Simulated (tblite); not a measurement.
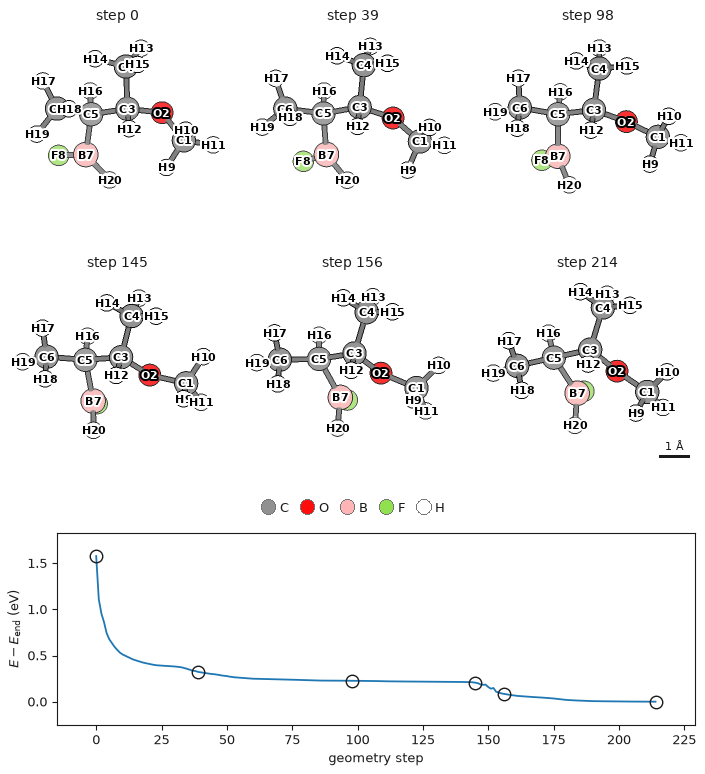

Frames of a relaxation of C5H12BFO, marked on the history of the run. The picture is a ball-and-stick view, seen at a tilt.

Theory: GFN2-xTB geometry optimisation, gas phase (tblite 0.8.0). 

Question: What happens along the run?

Answer: Over 214 geometry steps the energy falls by 1.577 eV. The atom that moves furthest after the best rigid fit is F8 (1.94 Å). Largest moves by element: F 1.94 Å, H 1.37 Å, B 0.80 Å, O 0.65 Å, C 0.49 Å. Among the contacts that change: O2–B7 3.093 → 1.727 Å, C3–B7 2.600 → 2.219 Å, B7–F8 1.456 → 1.355 Å, C5–B7 1.565 → 1.633 Å. Among the angles between lasting bonds that change: C3–C5–B7 116.8° → 88.9°, O2–C3–C5 115.7° → 96.0°, C1–O2–C3 103.8° → 118.0°. Among other motions, torsion angles change about C5–C6 by about 55°, C3–C5 by about 35°, C3–C4 by about 30°. Cost: 4.5 s on 1 thread of Intel(R) Xeon(R) Processor @ 2.50GHz, with other jobs on the host. From step 0 to 39: H14 moves most (0.61 Å), energy −1.255 eV. From step 39 to 98: H19 moves most (0.63 Å), energy −0.096 eV. From step 98 to 145: F8 moves most (0.90 Å), energy −0.020 eV. From step 145 to 156: F8 moves most (0.56 Å), energy −0.122 eV. From step 156 to 214: H10 moves most (0.75 Å), energy −0.084 eV.

| step | E − E(0), eV |
| --- | --- |
| 0 | 0.0000 |
| 1 | -0.4688 |
| 2 | -0.6228 |
| 3 | -0.7160 |
| 4 | -0.8353 |
| 5 | -0.9005 |
| 6 | -0.9410 |
| 7 | -0.9823 |
| 8 | -1.0144 |
| 9 | -1.0440 |
| 10 | -1.0644 |
| 21 | -1.1723 |
| 31 | -1.1983 |
| 42 | -1.2680 |
| 53 | -1.3131 |
| 64 | -1.3316 |
| 74 | -1.3385 |
| 85 | -1.3482 |
| 96 | -1.3501 |
| 107 | -1.3535 |
| 117 | -1.3582 |
| 128 | -1.3613 |
| 139 | -1.3634 |
| 150 | -1.4186 |
| 160 | -1.5094 |
| 171 | -1.5336 |
| 182 | -1.5614 |
| 193 | -1.5724 |
| 203 | -1.5750 |
| 214 | -1.5770 |
